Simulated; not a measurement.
**Phonon calculation of Zn3S2O**

Zn3S2O (6 atoms in the cell), set up with DFT PBE, scalar-relativistic, plane waves, PAW.

The structure was made by a generator, so it may or may not be a known phase.

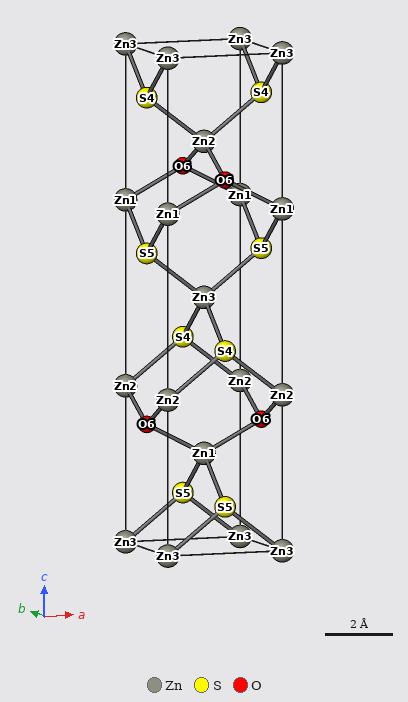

Fig. 1: The input geometry (ball-and-stick view of the cell 2 times as large as that of the calculation, set on its symmetry axes, seen slightly off an axis; atoms are numbered from 1 in the order of the input). Near neighbours in the crystal (not all of them lie inside the picture): Zn has 2 O at 2.08 Å and 2 S at 2.32 Å; Zn has 4 S at 2.33 Å; S has 4 Zn at 2.32 to 2.33 Å; O has 4 Zn at 2.08 Å.

What the run reported:

- outcome: refused by the program
- space group (tolerance 0.01 Å): I-4m2 (119)
- hardware: 1 thread of Arm Neoverse V1, 24 GiB of memory available, shared host

The program refused the input: “memory limit exceeded: the `dfpt response` phase of `zone-centre response` needs 3.27 GiB against the run's memory maximum of 2.50 GiB; largest carriers: field vectors 1.23 GiB, scf state 0.50 GiB, retained responses 0.42 GiB, fixed right-hand sides 0.41 GiB, unmodelled-tail allowance 0.28 GiB …”

The input:
```yaml
crystal:
  lattice:
    - [-1.8437758834, 1.8437758834, 7.5791153008]
    - [1.8437758834, -1.8437758834, 7.5791153008]
    - [1.8437758834, 1.8437758834, -7.5791153008]
  atoms:
    - { symbol: Zn, position: [0.6866993384, 0.6866993384, 0.0] }
    - { symbol: Zn, position: [0.3133006616, 0.3133006616, 0.0] }
    - { symbol: Zn, position: [0.0, 0.0, 0.0] }
    - { symbol: S, position: [0.406497446, 0.906497446, 0.5] }
    - { symbol: S, position: [0.093502554, 0.593502554, 0.5] }
    - { symbol: O, position: [0.75, 0.25, 0.5] }
basis:
  ecutwfc: 420
kpoints:
  mp_grid: { grid: [10, 10, 10] }
hamiltonian:
  xc: pbe
scf:
  occupations: { method: fixed }
output:
  eigenvalues: true
phonons:
  method: dfpt
  dielectric: true
  rigid_motions: translations
  eigenvectors: true
```

Run as:
```bash
dft run input.yaml --threads 1 --pin off --max-ram 2560MiB --backend cpu --events-out ev --progress --plain --runs-dir out
```

Output:
```
Engine: dft, aarch64-unknown-linux-gnu
Pseudopotentials: kind: paw
Pseudopotential: Zn, paw, valence charge 12, recommended cutoff 420 eV (normal), Zn.paw
Pseudopotential: S, paw, valence charge 6, recommended cutoff 420 eV (normal), S.paw
Pseudopotential: O, paw, valence charge 6, recommended cutoff 420 eV (normal), O.paw
Functional definition: PBE
  parameter kappa = 0.804
  parameter beta = 0.06672455060314922
  exchange = pbe_x(kappa = kappa, mu = beta*pi^2/3)
  correlation = pbe_c(beta = beta)
Error: memory limit exceeded: the `dfpt response` phase of `zone-centre response` needs 3.27 GiB against the run's memory maximum of 2.50 GiB; largest carriers: field vectors 1.23 GiB, scf state 0.50 GiB, retained responses 0.42 GiB, fixed right-hand sides 0.41 GiB, unmodelled-tail allowance 0.28 GiB; wavefunction blocks cannot be spilled: a `phonons` calculation is not among those that spill (`scf`, `evaluate`, and `md` and `relax` at a fixed cell)
with nothing else changed it takes a maximum of at least 3.27 GiB, with nothing to spare, and 3.60 GiB leaves up to a tenth: --max-ram 3.60GiB where that set the maximum, else more of the term that did, and with no share typed, where 3.60 GiB is over 0.88 of the host's memory or its container's limit, a share of 0.88 or more that holds the maximum too (--max-ram-frac F), where one does; The budget is ten elevenths of this run's memory maximum, which was set by `override`, `--max-ram`. Only more of that lifts it, as far as the next of its terms, where there is one: `probe`, the memory found free on the host or within its container's limit (plus what this process already holds); `hard-limit-fraction`, `--max-ram-frac`'s share of the host's memory or its container's limit, at most the whole. Or run on fewer --threads (every phase holds memory for each worker), or reduce the deck (k-points, bands, cutoff, basis.xc_grid; a resume cannot: its deck is fixed); --dry-run prints the memory plan (there is none under scf.eigensolver.kind: dense, nor of a phonons: deck that is refused for the q-mesh of its integrals; under relax.cell it leaves out what runs after the relaxation; the manual's page Python interface lists what else it leaves out, under The engine at run.memory_plan())
```

Cost: the PBE phonon run behind this lasted 2.8 s of wall time on one thread of Arm Neoverse V1. The machine was shared with other jobs. The program was a development build.
